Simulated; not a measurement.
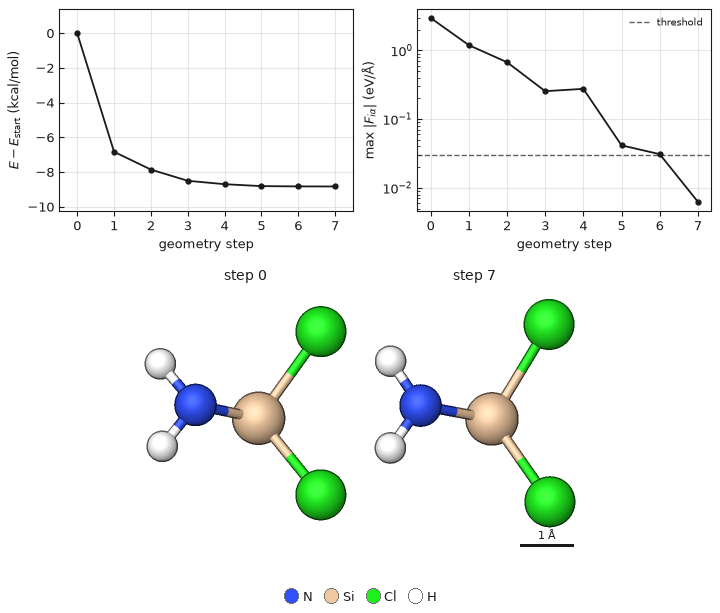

First and last geometry of a relaxation of SiNH$_{2}$Cl$_{2}$ (multiplicity 2) (coarse preliminary run), with the history of the run. A ball-and-stick model, seen from a free direction.

The start comes from a force field.

Level of theory: UKS PBE-D4/def2-SVP. Settings: force threshold 0.03 eV/Å; at most 200 steps.

Q: Read the history and describe the run.

A: It converged. The atom that moves furthest after the best rigid fit is the N atom (0.15 Å). By element the largest moves are N 0.15 Å, Cl 0.14 Å, H 0.10 Å, Si 0.10 Å. Some distances before and after: Cl–Si 2.011 → 2.097 Å, N–Si 1.667 → 1.740 Å, H–N 1.082 → 1.025 Å, H–N 1.012 → 1.025 Å. Among the angles between lasting bonds that change: H–N–H 101.5° → 111.5°, Si–N–H 110.0° → 118.6°, Cl–Si–Cl 104.2° → 111.5°. After 7 geometry steps the energy has fallen by 8.83 kcal/mol. The largest force component goes from 3 to 0.0063 eV/Å. The run took roughly 17 core-seconds on a shared host.
